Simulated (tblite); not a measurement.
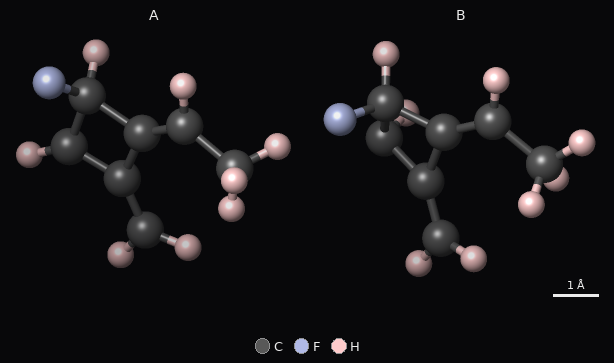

Two geometries of C7H8F (multiplicity 2), drawn at one scale. One is the start of a relaxation, the other its converged end. The picture is a ball-and-stick view, seen from a free direction.

Theory: GFN2-xTB geometry optimisation, gas phase in tblite 0.8.0. 

Which geometry has the lower energy?

Answer. Structure A is the relaxed one. The largest move after the best rigid fit is that of an H atom, 1.89 Å. Largest moves by element: H 1.89 Å, F 0.89 Å, C 0.66 Å. Among the contacts that change: C–C 1.507 → 1.402 Å, C–H 1.118 → 1.071 Å, C–H 1.127 → 1.085 Å, C–C 1.321 → 1.361 Å. Among the angles between lasting bonds that change: C–C–H 113.5° → 134.8°, C–C–H 112.7° → 132.0°, C–C–C 85.3° → 93.2°. Groups turn about C–C by about 50°. The energy falls by 25.7 kcal/mol in 127 geometry steps. Cost: 0.58 s on 1 thread of Arm Neoverse V2, on a shared host.
